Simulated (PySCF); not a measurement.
C$_{11}$H$_{20}$: NMR shielding calculation

System: C$_{11}$H$_{20}$.
Method: GIAO OPBE/6-31G* NMR shielding, non-relativistic, gas phase (PySCF 2.14.0).

The geometry comes from this level: GFN2-xTB. Figures and captions count atoms from 1; the log counts them from 0 in places.

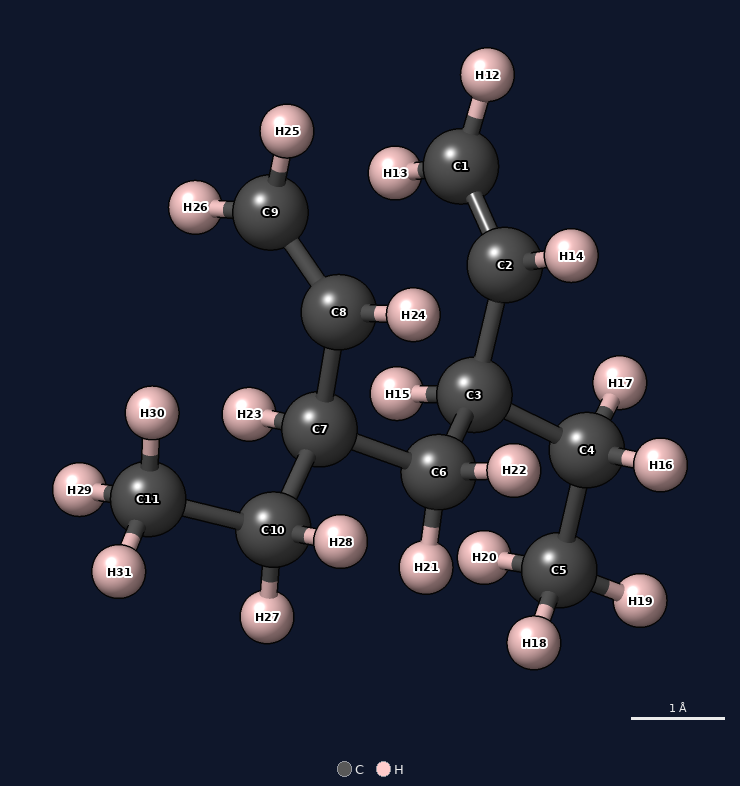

Figure 1. The structure (ball-and-stick view, seen at a tilt; atoms are numbered from 1 in the order of the input). Bond lengths as drawn: C–C 1.32 to 1.54 Å and C–H 1.08 to 1.10 Å.

**The input**
```
{"job": {"xc": "OPBE", "basis": "6-31G*", "kind": "nmr", "pop": false}, "charge": 0, "multiplicity": 1}
C      1.638140     2.486094    -0.593021
C      1.443590     1.474336     0.230889
C      1.430906     0.033127    -0.181239
C      2.744715    -0.614783     0.296849
C      3.015336    -1.979824    -0.325075
C      0.212797    -0.702685     0.388362
C     -1.127223    -0.193231    -0.161273
C     -1.482753     1.141520     0.417138
C     -1.826443     2.203793    -0.285657
C     -2.241260    -1.202056     0.169338
C     -3.570740    -0.832841    -0.476305
H      1.670504     3.506072    -0.249977
H      1.761643     2.337865    -1.653472
H      1.330027     1.652145     1.292266
H      1.399986    -0.022226    -1.274728
H      2.723824    -0.705322     1.385252
H      3.567243     0.056385     0.037290
H      2.268683    -2.709968    -0.023395
H      3.989844    -2.346591    -0.009851
H      3.010840    -1.910903    -1.410822
H      0.300473    -1.762618     0.142436
H      0.213886    -0.614207     1.477707
H     -1.053237    -0.104646    -1.250213
H     -1.485427     1.183347     1.499317
H     -2.097155     3.136121     0.180382
H     -1.839298     2.190180    -1.363034
H     -1.937915    -2.192430    -0.178726
H     -2.364722    -1.254938     1.253715
H     -3.473377    -0.805531    -1.559518
H     -3.900781     0.146862    -0.139272
H     -4.334130    -1.563559    -0.218384
```

The first line tells a small driver script what to run in PySCF; the rest is the geometry in Å.

Run on 1 CPU thread, shared host.

Launched with:
```bash
OMP_NUM_THREADS=1 python <driver script> task.json out
```

**Output**
```
coarse grid: 24352 points
cycle   1  E = -430.9541194476  dE =  6.702e-01  |g| = 7.711e-01  |ddm| = 4.783e+00
cycle   2  E = -430.8264039522  dE =  1.277e-01  |g| = 1.030e+00  |ddm| = 2.293e+00
cycle   3  E = -431.1226106717  dE = -2.962e-01  |g| = 1.293e-01  |ddm| = 1.378e+00
cycle   4  E = -431.1256667288  dE = -3.056e-03  |g| = 7.464e-02  |ddm| = 1.896e-01
cycle   5  E = -431.1271691984  dE = -1.502e-03  |g| = 1.282e-02  |ddm| = 7.574e-02
cycle   6  E = -431.1272082273  dE = -3.903e-05  |g| = 4.267e-03  |ddm| = 1.769e-02
cycle   7  E = -431.1272127719  dE = -4.545e-06  |g| = 7.014e-04  |ddm| = 5.214e-03
final grid: 230728 points
cycle   8  E = -430.9660027815  dE = -2.144e-04  |g| = 1.773e-02  |ddm| = 7.928e-02
cycle   9  E = -430.9659095877  dE =  9.319e-05  |g| = 2.538e-02  |ddm| = 5.049e-02
cycle  10  E = -430.9660790503  dE = -1.695e-04  |g| = 6.434e-03  |ddm| = 3.292e-02
cycle  11  E = -430.9660906708  dE = -1.162e-05  |g| = 7.882e-04  |ddm| = 6.499e-03
cycle  12  E = -430.9660908096  dE = -1.388e-07  |g| = 2.837e-04  |ddm| = 9.999e-04
cycle  13  E = -430.9660908271  dE = -1.749e-08  |g| = 1.258e-04  |ddm| = 3.858e-04
cycle  14  E = -430.9660908307  dE = -3.643e-09  |g| = 5.283e-05  |ddm| = 1.583e-04
cycle  15  E = -430.9660908315  dE = -7.460e-10  |g| = 7.220e-06  |ddm| = 6.093e-05
```

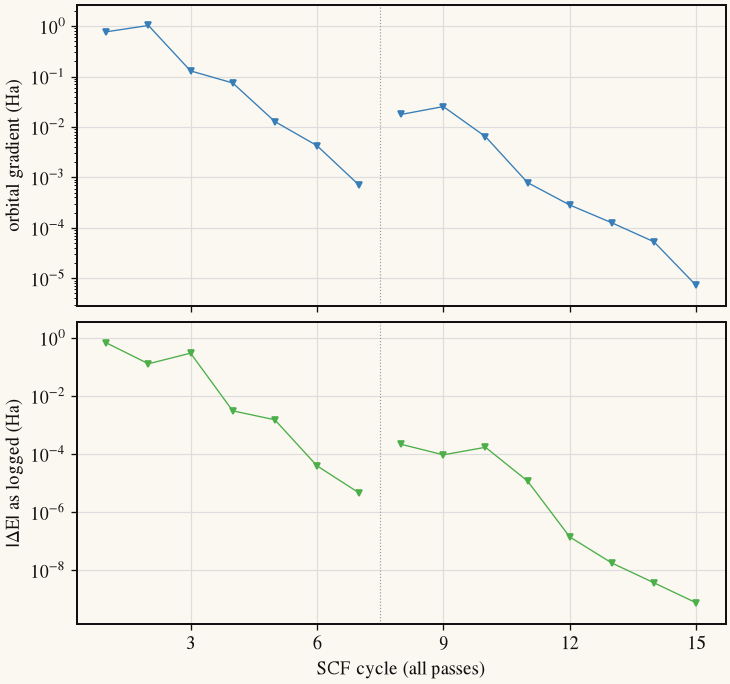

Figure 2. Convergence of the self-consistent field: orbital gradient and size of the energy change against the SCF cycle. The dotted line marks the change from a coarse to the final integration grid. The first 7 cycles use a coarse grid, the final grid takes over at cycle 8, and the field converges after 15 cycles in all.

```
converged SCF energy = -430.9660908315

GIAO shielding tensors (ppm)
atom      isotropic    diamagn.    paramagn.     s11        s22        s33       span
  0 C       89.569     258.888    -169.320     -0.183     99.983    168.906    169.088
  1 C       60.142     254.728    -194.586    -44.419     64.116    160.730    205.150
  2 C      147.072     244.653     -97.581    140.273    148.192    152.751     12.478
  3 C      163.543     244.596     -81.052    149.531    160.385    180.714     31.182
  4 C      181.177     247.777     -66.600    168.937    180.223    194.370     25.433
  5 C      158.479     249.540     -91.060    145.771    155.963    173.703     27.932
  6 C      147.933     245.375     -97.442    140.632    147.150    156.019     15.387
  7 C       63.986     254.983    -190.997    -33.006     68.545    156.419    189.425
  8 C       83.443     259.319    -175.875    -12.692     93.554    169.469    182.161
  9 C      164.697     246.847     -82.150    150.197    163.472    180.423     30.226
 10 C      181.458     246.802     -65.344    170.704    179.948    193.721     23.017
 11 H       27.550      30.846      -3.296     24.339     27.001     31.310      6.971
 12 H       27.343      33.941      -6.598     23.380     27.140     31.510      8.130
 13 H       26.535      32.792      -6.256     22.421     27.834     29.351      6.931
 14 H       29.999      35.177      -5.178     27.462     30.324     32.210      4.748
 15 H       31.023      31.047      -0.024     27.040     30.813     35.217      8.177
 16 H       30.807      30.829      -0.022     25.361     31.179     35.880     10.519
 17 H       31.205      30.415       0.790     26.246     31.599     35.769      9.523
 18 H       31.316      28.981       2.334     26.732     28.631     38.584     11.851
 19 H       31.579      30.257       1.322     27.490     29.975     37.271      9.780
 20 H       30.437      34.901      -4.464     24.334     32.495     34.483     10.149
 21 H       31.263      34.648      -3.385     27.676     31.888     34.225      6.549
 22 H       30.082      35.630      -5.548     26.681     31.491     32.074      5.393
 23 H       26.843      33.054      -6.211     23.711     27.631     29.186      5.475
 24 H       27.138      30.863      -3.725     23.508     27.164     30.743      7.235
 25 H       27.297      34.400      -7.104     22.746     27.794     31.349      8.603
 26 H       30.778      32.270      -1.492     25.471     31.586     35.277      9.805
 27 H       31.088      32.057      -0.969     26.552     31.360     35.353      8.802
 28 H       31.757      29.819       1.938     27.609     30.106     37.554      9.945
 29 H       31.160      28.826       2.334     26.087     31.766     35.627      9.540
 30 H       31.539      28.569       2.970     26.843     28.912     38.863     12.021
```

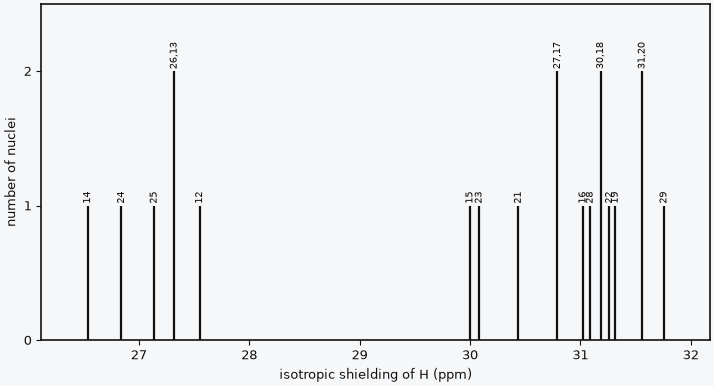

Figure 3. Isotropic shieldings of the hydrogen nuclei in this fixed geometry, labelled by atom number; shielding grows to the right, so chemical shift grows to the left. The least shielded is H14 (26.5 ppm), the most shielded H29 (31.8 ppm).

**Key numbers**

```json
{"quantity": "outcome", "value": "converged"}
{"quantity": "total energy", "value": "−430.966091 hartree"}
{"quantity": "HOMO", "value": "−5.22 eV"}
{"quantity": "LUMO", "value": "−0.39 eV"}
{"quantity": "dipole moment", "value": "0.55 D"}
{"quantity": "isotropic shielding, C", "value": "60.1 to 181.5 ppm"}
{"quantity": "isotropic shielding, H", "value": "26.5 to 31.8 ppm"}
{"quantity": "wall time", "value": "76 s"}
{"quantity": "peak memory", "value": "1 GiB"}
```

Hardware: one thread of Arm Neoverse V1. The machine was shared with other jobs.
